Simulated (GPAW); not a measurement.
# STM contrast on alpha-Ga2Se3 ferroelectric layer monolayer, part 2 of 2

What would a tunnelling microscope show on alpha-Ga2Se3 ferroelectric layer monolayer?

GPAW 26.7.0; GPAW, PAW setups; layer in a repeated cell with vacuum, relaxation of atoms and in-plane cell (the session's first sound run).

So far. Step 2 (Relaxation): The relaxation lowered the energy of the cell by 0.0528 eV (energies extrapolated to zero smearing; the optimiser's log prints free energies). The largest force left on a free atom is 0.012 eV/Å.

## 3. Plane waves, PBE (continued)

Level of this step: GPAW, PAW setups; slab in vacuum (GPAW).

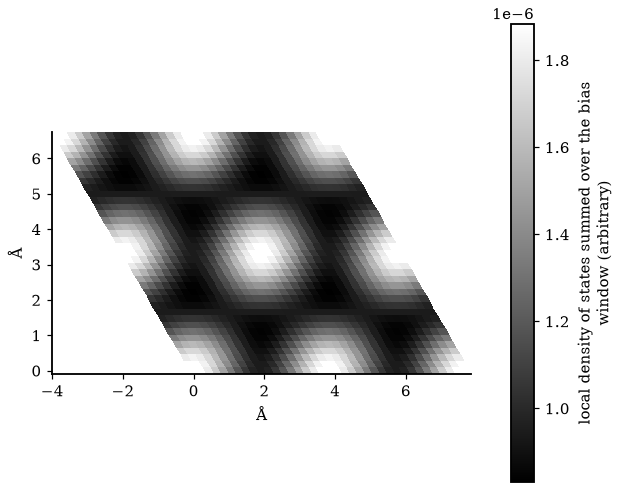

Local density of states summed over the bias window over a1 and a2. Sample bias -1 V, constant height 4.0 Å over the top atom. The cell is repeated, with its origin at the lower left corner.

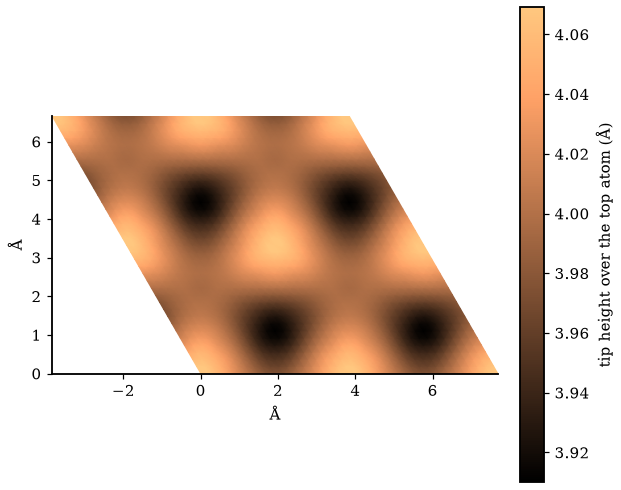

Tip height over the top atom over a1 and a2. Sample bias 1.5 V, constant current at the mean current 4.0 Å over the top atom. The cell is repeated, with its origin at the lower left corner.

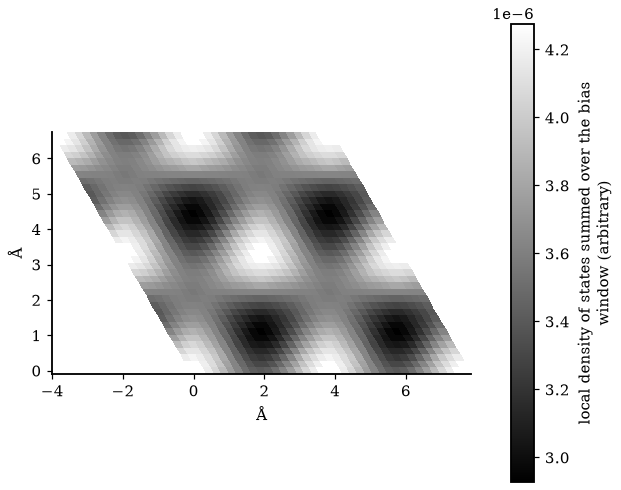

Local density of states summed over the bias window over a1 and a2. Sample bias 1.5 V, constant height 4.0 Å over the top atom. The cell is repeated, with its origin at the lower left corner.

The layer is gapped, so the Fermi level lies somewhere inside the gap, set by smearing and numerics, and these work functions are no property of the material; the band edges below the vacuum level are. The potential is flat to 4.9e-5 eV/Å where it is read, so the vacuum is wide enough.

## 4. A changed run

One more run, with changed settings.

The input, run.py:

```python
import json
import numpy as np
from ase import Atoms
from gpaw import GPAW, PW

slab = Atoms(
    ['Se', 'Ga', 'Se', 'Ga', 'Se'],
    positions=[
        [-0.00000, 0.00000, 7.00000],
        [-0.00000, 2.21846, 8.15283],
        [-0.00000, 2.21846, 10.52632],
        [1.92124, 1.10922, 12.11846],
        [0.00000, -0.00000, 13.37300]],
    cell=[[3.84247, -0.0, 0.0], [-1.92124, 3.32768, 0.0], [0.0, 0.0, 20.373]],
    pbc=[True, True, False])

slab.calc = GPAW(mode=PW(400), xc='PBE', kpts={'size': (9, 9, 1), 'gamma': True},
                 occupations={'name': 'fermi-dirac', 'width': 0.05}, nbands='100%',
                 convergence={'density': 1e-05}, maxiter=50,
                 poissonsolver={'dipolelayer': 'xy'},
                 symmetry={'tolerance': 1e-3}, txt='slab.txt')
result = {}
energy = slab.get_potential_energy()
fermi = slab.calc.get_fermi_level()
v = slab.calc.get_electrostatic_potential().mean((0, 1)) - fermi
n = slab.calc.get_pseudo_density().mean((0, 1))
L = slab.cell[2, 2]
z = np.arange(len(v)) * L / len(v)
low, high = slab.positions[:, 2].min(), slab.positions[:, 2].max()
below, above = np.interp([low - 4.8, high + 4.8], z, v)
slopes = [np.interp(x, z, np.gradient(v, z)) for x in (low - 4.8, high + 4.8)]
eps = np.array([[slab.calc.get_eigenvalues(k, s) for k in range(len(slab.calc.get_ibz_k_points()))]
                for s in range(slab.calc.get_number_of_spins())]) - fermi
top, bottom = eps[eps < 0].max(), eps[eps > 0].min()
dipole = slab.get_dipole_moment()[2]
print(f'energy {energy:.4f} eV, Fermi level {fermi:.4f} eV, dipole {dipole:.5f} e A')
print(f'potential 4.8 A off the faces, from the Fermi level: lower {below:.4f} eV, upper {above:.4f} eV')
print(f'slope of the potential there: lower {slopes[0]:.5f}, upper {slopes[1]:.5f} eV/A')
print(f'nearest levels on the mesh: {top:.4f} and {bottom:.4f} eV')
print('magnetic moment', round(slab.get_magnetic_moment(), 3))
result.update(energy=energy, fermi=fermi, dipole=dipole, below=below, above=above, slopes=slopes, edges=[top, bottom],
              z=z.tolist(), v=v.tolist(), n=n.tolist(), positions=slab.positions.tolist(),
              forces=slab.get_forces(apply_constraint=False).tolist(), moments=slab.get_magnetic_moments().tolist())
json.dump(result, open('result.json', 'w'))
```

Command:

```bash
$ OMP_NUM_THREADS=1 OPENBLAS_NUM_THREADS=1 python run.py
```

The log of the run:

```text
ValueError: zero-size array to reduction operation minimum which has no identity
```

Run time: 15 s. Hardware: 1 thread of Intel Xeon Platinum 8488C (Sapphire Rapids), shared host; peak memory 0.19 GiB.

The run ended with an error.

The program's message: “ValueError: zero-size array to reduction operation minimum which has no identity”

The change that led to it: nbands = "100 % of the filled bands".

## 5. Results

```
work function, upper and lower face (Fermi level placed in the gap by the smearing) : 5.571 and 4.427 eV
ionisation energy from the upper face (highest filled level on the mesh)            : 6.10 eV
electron affinity from the upper face (lowest empty Kohn-Sham level on the mesh)    : 5.16 eV
dipole along the normal                                                             : -0.0808 e Å
corrugation at -2 V                                                                 : 0.299 Å
corrugation at -1 V                                                                 : 0.294 Å
corrugation at 1.5 V                                                                : 0.165 Å
```

In words: The corrugation at constant current is largest at -2 V, where the tip height varies by 0.30 Å over the cell. Negative sample bias images filled states, positive bias empty ones. The two faces differ by 1.1 eV, the step that the slab's dipole makes (e p/(ε0 A) gives 1.1 eV), so the dipole layer is needed. The levels nearest the Fermi level on the mesh lie 0.941 eV apart, so the slab is gapped there: the smearing puts the Fermi level inside the gap, and from either face the ionisation energy is the work function plus 0.53 eV. Both are Kohn-Sham levels on the mesh, and semilocal gaps are too small, so the affinity tends to come out too large and the ionisation energy too small. The images are of Tersoff-Hamann type: an s-wave tip, no tip-sample forces, heights closer than in a microscope. The relaxation of atoms and cell ran in a fully periodic cell without the dipole layer, so the atoms of this polar layer felt a small spurious field. Biases count from a Fermi level whose place in the gap is arbitrary, so only their reach past the band edges has a meaning. The layer's cell and atoms come from the relaxation; spin-orbit coupling and temperature are left out.

[Logs are printed without paths, hosts, clocks, repeated set-up lines and the standing remarks that a program may print on its own settings, such as how far it seeks lower states.]

[Hosts, paths, dates, database ids (printed as entryN), source tags and the programs' standing remarks are cut or masked in the printed files.]
